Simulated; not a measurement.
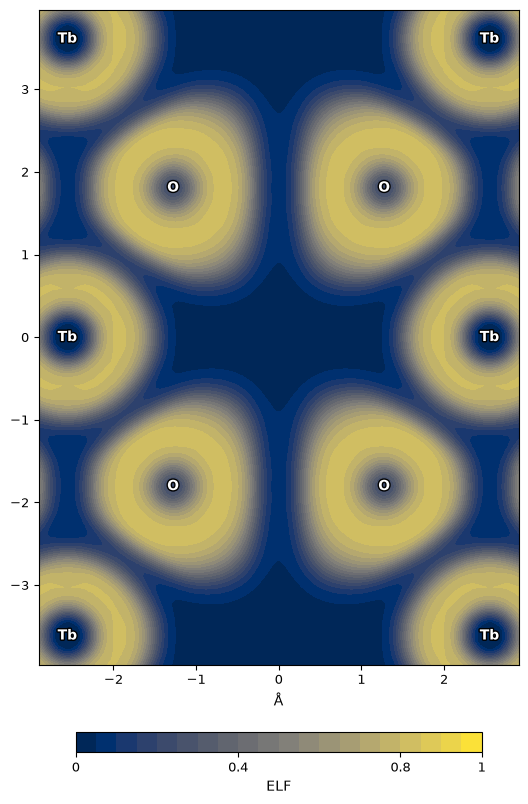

The picture shows: TbO₂. ELF on the (110) plane of the conventional cell.

Space group Fm-3m; built by placing these elements on a known structure type; computed pressure about 21 GPa in this cell; the SCF solution may not be the lowest one; Hubbard U of 4.33 eV on Tb f only; site moments Tb: +6.6 μB (×4) in one cell of 12 atoms, with smaller moments on O (up to +0.16 μB) (parallel moments, as they must be, since the calculation's own cell holds one magnetic site); spin-polarised.

Level of theory: DFT, PAW plane waves, r2SCAN+U.

Core electrons are frozen (PAW), and the valence fields are smoothed inside the atomic spheres.

```
Tb O
1.0
     5.10747    0.00000    0.00000
     0.00000    5.10747    0.00000
     0.00000    0.00000    5.10747
Tb O
4 8
Cartesian
  0.0000 0.0000 0.0000
  2.5537 2.5537 0.0000
  2.5537 0.0000 2.5537
  0.0000 2.5537 2.5537
  1.2769 1.2769 1.2769
  3.8306 3.8306 1.2769
  3.8306 1.2769 3.8306
  1.2769 3.8306 3.8306
  3.8306 1.2769 1.2769
  1.2769 3.8306 1.2769
  1.2769 1.2769 3.8306
  3.8306 3.8306 3.8306
```

Q: Read the bonding off the picture.

A: The section cuts through Tb and O sites. Tb–O (2.21 Å): the ELF peaks at about 0.85 in the valence shell of O, 0.6 Å from its nucleus, and drops to about 0.20 between the two atoms; no shared electron pair shows on this line. The features right at Tb lie inside the PAW spheres, where the map follows smoothed inner orbitals and isn't to be read closely.

The run behind this (3 atoms in its input) took 31 s (wall time) on one thread (processor not recorded). The program was a development build.
